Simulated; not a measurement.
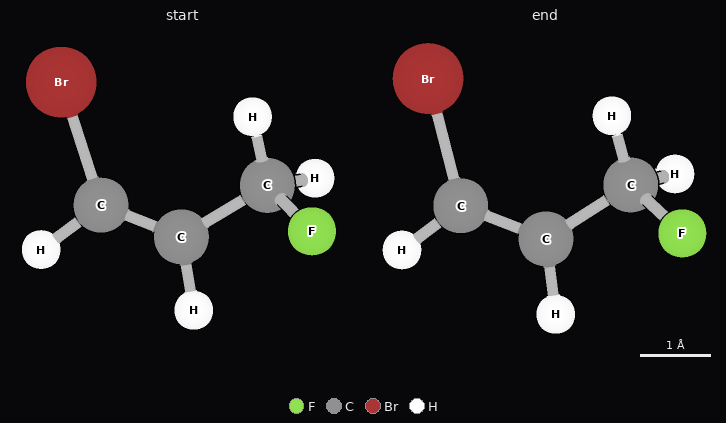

The structure of C$_{3}$H$_{4}$BrF (coarse preliminary run) before (left) and after (right) a relaxation, at one scale.

The picture is a ball-and-stick view, seen at a tilt.

The start comes from a force field.

Method: RKS PBE-D4/def2-SVP.

The input:
```yaml
crystal:
  periodic: [false, false, false]
  atoms:
    - {symbol: F, position_ang: [-0.846200, 0.612700, -1.910700]}
    - {symbol: C, position_ang: [-0.610200, 0.771700, -0.583700]}
    - {symbol: C, position_ang: [-0.200000, -0.536000, 0.005300]}
    - {symbol: C, position_ang: [0.749800, -0.775900, 0.801500]}
    - {symbol: Br, position_ang: [1.989800, 0.429500, 1.515000]}
    - {symbol: H, position_ang: [0.171500, 1.521300, -0.503300]}
    - {symbol: H, position_ang: [-1.514100, 1.173200, -0.124100]}
    - {symbol: H, position_ang: [-0.838900, -1.346000, -0.319700]}
    - {symbol: H, position_ang: [0.972200, -1.793000, 1.188700]}
basis:
  gaussian: {orbitals: def2-SVP}
hamiltonian: {xc: pbe, dispersion: d4}
relax: {f_tol: 0.03, max_steps: 200}
```

Summarise the run.

Over 7 geometry steps the energy falls by 7.34 kcal/mol. The largest force component goes from 4 to 0.024 eV/Å. The atom that moves furthest after the best rigid fit is F1 (0.11 Å). Largest moves by element: F 0.11 Å, Br 0.09 Å, H 0.08 Å, C 0.05 Å. Some distances before and after: C3–C4 1.262 → 1.343 Å, F1–C2 1.357 → 1.389 Å, C4–Br5 1.871 → 1.898 Å, C2–H6 1.086 → 1.112 Å. Among the angles between lasting bonds that change: C3–C4–Br5 128.1° → 124.4°, C2–C3–H8 112.1° → 115.7°, Br5–C4–H9 108.9° → 112.5°.

Run time: a run of the calculation behind this (9 atoms in its input) took 9.5 s of wall time on 4 threads of Arm Neoverse V2. Command: `dft run in.yaml --threads 4 --pin off --events-out ev --progress --plain --max-ram 10444MiB`. The host was shared, so the time is rough. The program was a development build.
